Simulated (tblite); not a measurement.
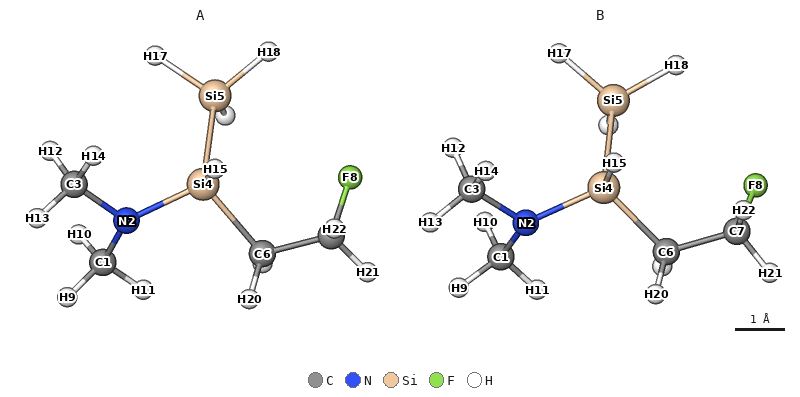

Two geometries of C4H14FNSi2, drawn at one scale. One is the start of a relaxation, the other its converged end. The picture is a ball-and-stick view, seen at a tilt.

Computed with GFN2-xTB geometry optimisation, gas phase (tblite). 

**Which geometry has the lower energy?**

Structure A is the relaxed one. An H atom moves most after the best rigid fit: 0.43 Å. By element the largest moves are H 0.43 Å, F 0.40 Å, C 0.18 Å, Si 0.10 Å, N 0.05 Å. Some distances before and after: C–Si 1.862 → 1.915 Å, C–N 1.471 → 1.440 Å, H–Si 1.483 → 1.462 Å, C–F 1.366 → 1.380 Å. Bond angles that change, for instance: Si–Si–H 108.8° → 114.5°, Si–C–C 115.2° → 110.3°, N–Si–C 109.7° → 105.3°. After 109 geometry steps the energy has fallen by 4.60 kcal/mol. The run took 1.1 s on 1 thread of Arm Neoverse V1, on a shared host.
